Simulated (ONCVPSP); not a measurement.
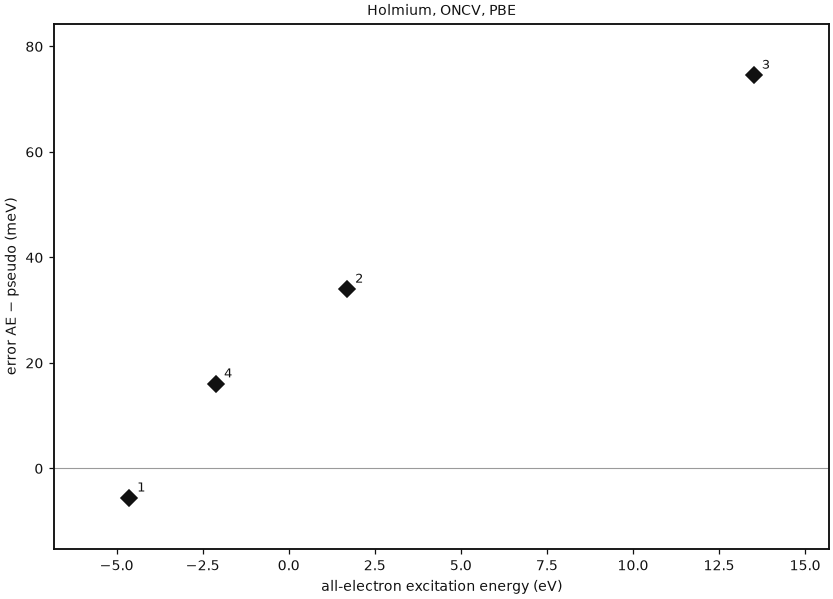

Errors, all-electron minus pseudo, of the energies of valence configurations relative to the unpolarised reference 4f10 5s2 5p6 5d1 6s2. Points: 1 = 4f11 5s2 5p6 5d0 6s2; 2 = 4f11 5s2 5p6 5d0 6s1; 3 = 4f11 5s2 5p6 5d0 6s0; 4 = 4f11 5s2 5p6 5d0 6s1.5.

- Worst configuration: 4f11 5s2 5p6 5d0 6s0 (charge +2): the error is +75 meV on an all-electron energy of +13.51 eV relative to the reference, or 0.55 %.
- Errors in meV: 4f11 5s2 5p6 5d0 6s2: -5.6; 4f11 5s2 5p6 5d0 6s1: +34; 4f11 5s2 5p6 5d0 6s0: +75; 4f11 5s2 5p6 5d0 6s1.5: +16.

## Run report: Ho, pseudopotential generation

- system: holmium (Ho, Z = 67), core [Kr] 4d10, reference valence 4f10 5s2 5p6 5d1 6s2, valence charge 21.
- method: ONCV potential, PBE, scalar-relativistic, made with ONCVPSP 4.0.1

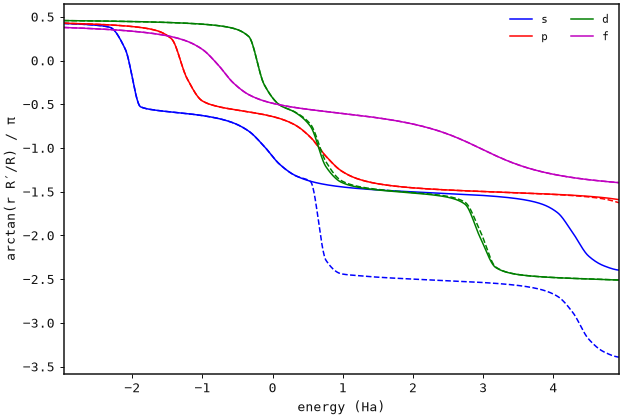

Unwrapped phase arctan(r R′/R) in units of π against energy, all-electron (solid) and pseudo (dashed); the pseudo phase is matched to the all-electron one at the reference energy. Here R(r) is the radial function. A near-vertical step is a level narrower than the spacing of the points behind the curves.

- Ghost states: Going away from the reference energies, the phases part by more than π/2 in: s at about 0.7 Ha (above its reference energy, pseudo phase lower, at the flagged ghost). Such a step is either a state that only one of the two atoms has or an ordinary level shifted in energy. The separate test gives: no bound ghost flagged; GHOST(+) flagged for s at 20.0 eV.
- Range over which the phases agree within 0.05 rad: s: up to about 0.6 Ha; p: up to about 4.7 Ha; d: up to about 0.5 Ha; f: over the whole range drawn.

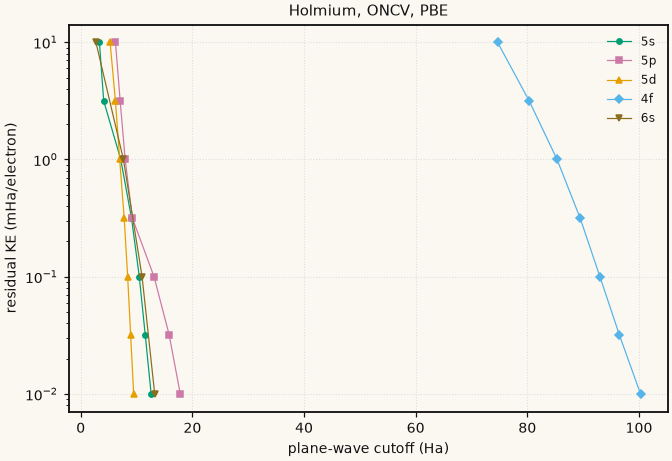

Residual kinetic energy of the pseudo-waves (the first of each channel, and further valence shells) beyond the plane-wave cutoff, as the generator prints it.

- Cutoffs for the occupied states: 85 Ha for 1 mHa and 93 Ha for 0.1 mHa per electron. The first is set by 4f.
- Cutoffs for 1 mHa per electron: 4f: 85 Ha; 5p: 8.0 Ha; 6s: 7.6 Ha; 5s: 7.2 Ha; 5d: 7.0 Ha.
- Hardest wave at 1 mHa per electron: 4f, with rc = 1.38 bohr and qcut = 14.5 1/bohr. The optimisation minimises, but can't always remove, the kinetic energy above qcut²/2 = 105.1 Ha, and a larger rc would as a rule soften the wave at some cost in transferability.

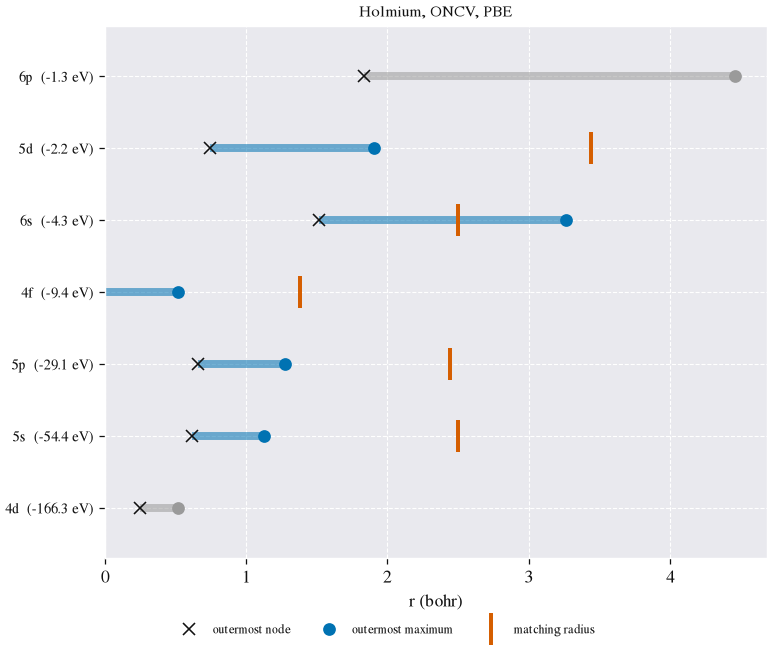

Outer shells of the all-electron reference atom: each bar runs from the outermost node (or the nucleus) to the outermost maximum of u(r); the tick is the radius chosen for the pseudo-wave. Shells without a tick have no pseudo-wave of their own. Levels, nodes and maxima are from ld1.x, scalar-relativistic.

- Radii against the shells: 5s: 2.50 bohr, outside the maximum; 5p: 2.44 bohr, outside the maximum; 4f: 1.38 bohr, outside the maximum; 6s: 2.50 bohr, between node and maximum; 5d: 3.44 bohr, outside the maximum.

Input and output of the run follow.

## The input
```
# ATOM AND REFERENCE CONFIGURATION
# atsym  z   nc   nv     iexc    psfile
  Ho 67.00    9    5        4      upf
#
#   n    l    f
    1    0    2.00
    2    0    2.00
    2    1    6.00
    3    0    2.00
    3    1    6.00
    3    2   10.00
    4    0    2.00
    4    1    6.00
    4    2   10.00
    4    3   10.00
    5    0    2.00
    5    1    6.00
    5    2    1.00
    6    0    2.00
#
# PSEUDOPOTENTIAL AND OPTIMIZATION
# lmax
    3
#
#   l,   rc,      ep,       ncon, nbas, qcut
    0    2.50    0.00    3    6    5.90
    1    2.44    0.00    4    7    7.10
    2    3.44    0.00    4    9    4.80
    3    1.38    0.00    5    9   14.50
#
# LOCAL POTENTIAL
# lloc, lpopt,  rc(5),   dvloc0
    4    5    1.06    6.00
#
# VANDERBILT-KLEINMAN-BYLANDER PROJECTORs
# l, nproj, debl
    0    2    2.10
    1    2    3.30
    2    2    3.70
    3    2    3.70
#
# MODEL CORE CHARGE
# icmod, fcfact, rcfact
    0    0.00    0.00
#
# LOG DERIVATIVE ANALYSIS
# epsh1, epsh2, depsh
   -3.00    5.00    0.02
#
# OUTPUT GRID
# rlmax, drl
    6.00    0.01
#
# TEST CONFIGURATIONS
# ncnf
    4
# nvcnf
#   n    l    f
    5
    4    3   11.00
    5    0    2.00
    5    1    6.00
    5    2    0.00
    6    0    2.00
#
    5
    4    3   11.00
    5    0    2.00
    5    1    6.00
    5    2    0.00
    6    0    1.00
#
    5
    4    3   11.00
    5    0    2.00
    5    1    6.00
    5    2    0.00
    6    0    0.00
#
    5
    4    3   11.00
    5    0    2.00
    5    1    6.00
    5    2    0.00
    6    0    1.50
#
```

Command:
```bash
oncvpsp.x < Ho.dat > Ho.out
```

## The program's output (extracts)
```
ONCVPSP  (Optimized Norm-Conservinng Vanderbilt PSeudopotential)
scalar-relativistic version 4.0.1

#   n    l    f        energy (Ha)
    1    0    2.00    -2.0398653E+03
    2    0    2.00    -3.4141636E+02
    2    1    6.00    -3.0246438E+02
    3    0    2.00    -7.6483556E+01
    3    1    6.00    -6.4582985E+01
    3    2   10.00    -4.9492641E+01
    4    0    2.00    -1.5327058E+01
    4    1    6.00    -1.1406690E+01
    4    2   10.00    -6.1123921E+00
    4    3   10.00    -3.4388422E-01
    5    0    2.00    -1.9995104E+00
    5    1    6.00    -1.0706613E+00
    5    2    1.00    -8.0819091E-02
    6    0    2.00    -1.5941147E-01

Reference configufation results
  iterations    35
  all-electron total energy (Ha)   -1.26161785D+04

Begin loop to  construct optimized pseudo wave functions
and semi-local pseudopoentials for all angular momenta

Calculating optimized projector #   1

 for l=   0

    Fraction of norm inside rc  0.990337
    Optimizing pswf for qcut=   5.90 a_B^-1,  ecut=  17.42 Ha
    Residual kinetic energy error=  4.33D-08 Ha

    Energy error per electron        Cutoff
         Ha          eV             Ha
         0.01000     0.27211        3.34
         0.00100     0.02721        7.17
         0.00010     0.00272       10.49
         0.00001     0.00027       12.61

Calculating optimized projector #   2

 for l=   0

    Fraction of norm inside rc  0.141224
    Optimizing pswf for qcut=   5.90 a_B^-1,  ecut=  17.42 Ha
    Residual kinetic energy error=  1.85D-08 Ha

    Energy error per electron        Cutoff
         Ha          eV             Ha
         0.01000     0.27211        2.72
         0.00100     0.02721        7.65
         0.00010     0.00272       10.99
         0.00001     0.00027       13.25

   Wellstate for l =  1  n =  8
     eigenvalue =   2.2293
     asymptotic potential =   2.7293
     half-point radius =  4.7489

Calculating optimized projector #   1

 for l=   1

    Fraction of norm inside rc  0.947586
    Optimizing pswf for qcut=   7.11 a_B^-1,  ecut=  25.26 Ha
    Residual kinetic energy error=  1.21D-08 Ha

    Energy error per electron        Cutoff
         Ha          eV             Ha
         0.01000     0.27211        6.22
         0.00100     0.02721        7.96
         0.00010     0.00272       13.13
         0.00001     0.00027       17.83

Calculating optimized projector #   2

 for l=   1

    Fraction of norm inside rc  0.159227
    Optimizing pswf for qcut=   7.11 a_B^-1,  ecut=  25.26 Ha
    Residual kinetic energy error=  3.55D-08 Ha

    Energy error per electron        Cutoff
         Ha          eV             Ha
         0.01000     0.27211        6.33
         0.00100     0.02721       11.74
         0.00010     0.00272       17.09
         0.00001     0.00027       20.11

   Wellstate for l =  2  n = 10
     eigenvalue =   3.6192
     asymptotic potential =   4.1192
     half-point radius =  6.2746

Calculating optimized projector #   1

 for l=   2

    Fraction of norm inside rc  0.730677
    Optimizing pswf for qcut=   4.81 a_B^-1,  ecut=  11.55 Ha
    Residual kinetic energy error=  4.26D-08 Ha

    Energy error per electron        Cutoff
         Ha          eV             Ha
         0.01000     0.27211        5.25
         0.00100     0.02721        6.98
         0.00010     0.00272        8.41
         0.00001     0.00027        9.48

Calculating optimized projector #   2

 for l=   2

    Fraction of norm inside rc  0.173160
    Optimizing pswf for qcut=   4.81 a_B^-1,  ecut=  11.55 Ha
    Residual kinetic energy error=  4.53D-05 Ha

    Energy error per electron        Cutoff
         Ha          eV             Ha
         0.01000     0.27211        8.20
         0.00100     0.02721       10.01
         0.00010     0.00272       11.59
         0.00001     0.00027       19.03

   Wellstate for l =  3  n =  6
     eigenvalue =   3.3561
     asymptotic potential =   3.8561
     half-point radius =  2.8170

Calculating optimized projector #   1

 for l=   3

    Fraction of norm inside rc  0.904203
    Optimizing pswf for qcut=  14.51 a_B^-1,  ecut= 105.30 Ha
    Residual kinetic energy error=  2.14D-06 Ha

    Energy error per electron        Cutoff
         Ha          eV             Ha
         0.01000     0.27211       74.66
         0.00100     0.02721       85.33
         0.00010     0.00272       93.01
         0.00001     0.00027      100.29

Calculating optimized projector #   2

 for l=   3

    Fraction of norm inside rc  0.131408
    Optimizing pswf for qcut=  14.51 a_B^-1,  ecut= 105.30 Ha
    Residual kinetic energy error=  1.05D-05 Ha

    Energy error per electron        Cutoff
         Ha          eV             Ha
         0.01000     0.27211       75.20
         0.00100     0.02721       87.72
         0.00010     0.00272       96.93
         0.00001     0.00027      106.08

Construct Vanderbilt / Kleinmman-Bylander projectors

B matrix Hermiticity error, ll=   0
   1   2    1.6548E-04

  Orthonormal projector coefficients  8.8878E+00  1.1980E+00

B matrix Hermiticity error, ll=   1
   1   2    2.9948E-04

  Orthonormal projector coefficients  7.0076E+00  1.0275E+00

B matrix Hermiticity error, ll=   2
   1   2    1.4154E-04

  Orthonormal projector coefficients  3.9029E+00 -7.8181E-01

B matrix Hermiticity error, ll=   3
   1   2   -7.4989E-04

  Orthonormal projector coefficients -2.2369E+01 -7.7121E+00

Pseudoatom total energy -164.820837

Diagnostic tests using Vanderbilt-Kleinman-Bylander pseudopotentials
  1 or more projectors used as specified by nproj input data

   l    rcore       rmatch      e in        delta e   norm test  slope test

   0   2.5049565   2.5810124  -1.9995104   0.0000005   1.0001435   1.0001272
   0   2.5049565   2.5810124  -0.1594115   0.0000012   1.0000241   1.0000076

   1   2.4457286   2.5199863  -1.0706613   0.0000002   1.0000881   1.0000870
   1   2.4457286   2.5199863   2.2293387   0.0000109   1.0001533   1.0001533

   2   3.4601199   3.5651767  -0.0808191  -0.0000002   0.9999731   0.9999741
   2   3.4601199   3.5651767   3.6191809   0.0000387   0.9999923   0.9999923

   3   1.3854795   1.4275457  -0.3438842  -0.0000018   1.0003002   1.0003041
   3   1.3854795   1.4275457   3.3561158   0.0001549   1.0002521   1.0002521

 Testing for bound ghosts
   n   l    E NL Schr. Eq   E Basis Diag.   E Cutoff

   1   0       -1.999510       -1.998976     20.74
   2   0       -0.159410       -0.150232     20.74

   2   1       -1.070661       -1.070552     37.52

   3   2       -0.080819       -0.080430     37.02

   4   3       -0.343886       -0.343222    257.49

 Testing for highly-localized positive-energy ghosts
       l    <radius>/rc     E Basis Diag.   E Cutoff

       0        0.339432        0.734490     20.74  WARNING - GHOST(+)

Test configuration 0

   n   l     f        eae           eps        diff
   1   0  2.0000-2039.86528117
   2   0  2.0000 -341.41635558
   2   1  6.0000 -302.46438253
   3   0  2.0000  -76.48355598
   3   1  6.0000  -64.58298468
   3   2 10.0000  -49.49264074
   4   0  2.0000  -15.32705834
   4   1  6.0000  -11.40669001
   4   2 10.0000   -6.11239206
   4   3 10.0000   -0.34388422   -0.34388601   -1.79D-06
   5   0  2.0000   -1.99951044   -1.99950991    5.28D-07
   5   1  6.0000   -1.07066134   -1.07066115    1.93D-07
   5   2  1.0000   -0.08081909   -0.08081926   -1.72D-07
   6   0  2.0000   -0.15941147   -0.15941027    1.20D-06

    Total energies and differences
      AE_ref= -1.26161785D+04  AE_tst= -1.26161785D+04  dif=  0.00D+00
      PS_ref= -1.64820837D+02  PS_tst= -1.64820837D+02  dif=  1.57D-09
      PSP excitation error= -1.57D-09

Test configuration 1

   n   l     f        eae           eps        diff
   1   0  2.0000-2039.62290091
   2   0  2.0000 -341.15578145
   2   1  6.0000 -302.20646956
   3   0  2.0000  -76.19512378
   3   1  6.0000  -64.29507009
   3   2 10.0000  -49.20743062
   4   0  2.0000  -15.04995608
   4   1  6.0000  -11.13477119
   4   2 10.0000   -5.84882187
   4   3 11.0000   -0.11551181   -0.12150155   -5.99D-03
   5   0  2.0000   -1.85131365   -1.83010814    2.12D-02
   5   1  6.0000   -0.95059201   -0.94458235    6.01D-03
   6   0  2.0000   -0.13922608   -0.13876032    4.66D-04

    Total energies and differences
      AE_ref= -1.26161785D+04  AE_tst= -1.26163487D+04  dif= -1.70D-01
      PS_ref= -1.64820837D+02  PS_tst= -1.64990766D+02  dif= -1.70D-01
      PSP excitation error= -2.05D-04

Test configuration 2

   n   l     f        eae           eps        diff
   1   0  2.0000-2039.86288166
   2   0  2.0000 -341.39475511
   2   1  6.0000 -302.44557870
   3   0  2.0000  -76.43277895
   3   1  6.0000  -64.53275153
   3   2 10.0000  -49.44523371
   4   0  2.0000  -15.28812980
   4   1  6.0000  -11.37314616
   4   2 10.0000   -6.08747897
   4   3 11.0000   -0.35465634   -0.36086727   -6.21D-03
   5   0  2.0000   -2.09299742   -2.07078340    2.22D-02
   5   1  6.0000   -1.19171163   -1.18492004    6.79D-03
   6   0  1.0000   -0.32895619   -0.32785027    1.11D-03

    Total energies and differences
      AE_ref= -1.26161785D+04  AE_tst= -1.26161160D+04  dif=  6.25D-02
      PS_ref= -1.64820837D+02  PS_tst= -1.64759591D+02  dif=  6.12D-02
      PSP excitation error=  1.25D-03

Test configuration 3

   n   l     f        eae           eps        diff
   1   0  2.0000-2040.14541002
   2   0  2.0000 -341.67540190
   2   1  6.0000 -302.72642396
   3   0  2.0000  -76.71130269
   3   1  6.0000  -64.81131332
   3   2 10.0000  -49.72398569
   4   0  2.0000  -15.56744280
   4   1  6.0000  -11.65275653
   4   2 10.0000   -6.36749108
   4   3 11.0000   -0.63498034   -0.64175995   -6.78D-03
   5   0  2.0000   -2.37646026   -2.35293894    2.35D-02
   5   1  6.0000   -1.47301098   -1.46515914    7.85D-03

    Total energies and differences
      AE_ref= -1.26161785D+04  AE_tst= -1.26156819D+04  dif=  4.97D-01
      PS_ref= -1.64820837D+02  PS_tst= -1.64326913D+02  dif=  4.94D-01
      PSP excitation error=  2.74D-03

Test configuration 4

   n   l     f        eae           eps        diff
   1   0  2.0000-2039.73697998
   2   0  2.0000 -341.26947952
   2   1  6.0000 -302.32022768
   3   0  2.0000  -76.30826589
   3   1  6.0000  -64.40822397
   3   2 10.0000  -49.32063689
   4   0  2.0000  -15.16332556
   4   1  6.0000  -11.24822906
   4   2 10.0000   -5.96240524
   4   3 11.0000   -0.22934717   -0.23539727   -6.05D-03
   5   0  2.0000   -1.96631046   -1.94463110    2.17D-02
   5   1  6.0000   -1.06545173   -1.05907678    6.37D-03
   6   0  1.5000   -0.23088939   -0.23012348    7.66D-04

    Total energies and differences
      AE_ref= -1.26161785D+04  AE_tst= -1.26162560D+04  dif= -7.74D-02
      PS_ref= -1.64820837D+02  PS_tst= -1.64898839D+02  dif= -7.80D-02
      PSP excitation error=  5.90D-04
```

## Summary

- outcome: generated
- cutoffs needed: 85 Ha and 93 Ha (the cutoffs at which the residual kinetic energy of the hardest occupied pseudo-wave falls to 1 and 0.1 mHa per electron)
- ghost test: no bound ghost flagged; GHOST(+) flagged for s at 20.0 eV
- largest excitation error: +75 meV (all-electron minus pseudo) for 4f11 5s2 5p6 5d0 6s0, out of 4 test configurations
- range over which the phases arctan(r R′/R) at the test radius agree within 0.05 rad (a looser test near the poles than one of phase shifts): s: up to about 0.6 Ha; p: up to about 4.7 Ha; d: up to about 0.5 Ha; f: over the whole range computed
- hardware: 1 CPU thread, shared host
- wall time: 5.8 s
